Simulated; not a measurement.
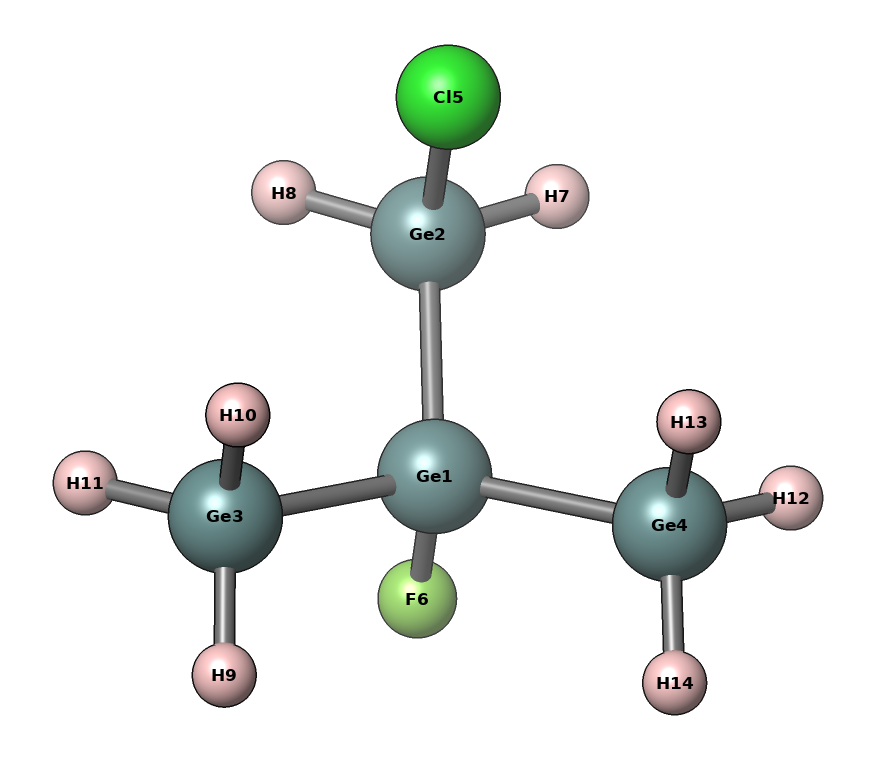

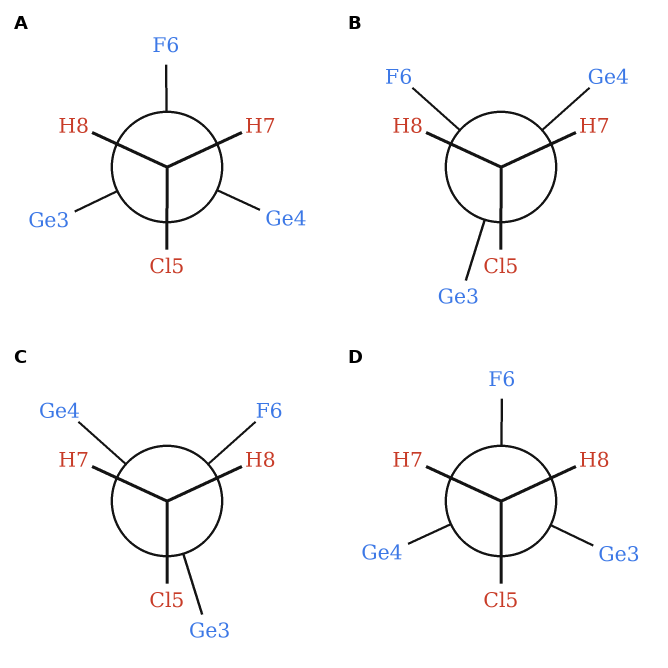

Atoms fade into the background with distance from the viewer. Bonds that would overlap in a projection are set slightly apart. The computed structure is the end point of a PBE0-D4/def2-TZVP optimisation.

**Which Newman projection shows the view along Ge2–Ge1, with Ge2 in front?**

A. The torsion angle Cl5–Ge2–Ge1–Ge3 is 64°, synclinal (gauche).

The PBE0-D4/def2-TZVP relaxation behind this took 22 s of wall time on one NVIDIA H100 GPU, with 4 threads of AMD EPYC 7R13. Shared host and GPU; development build.
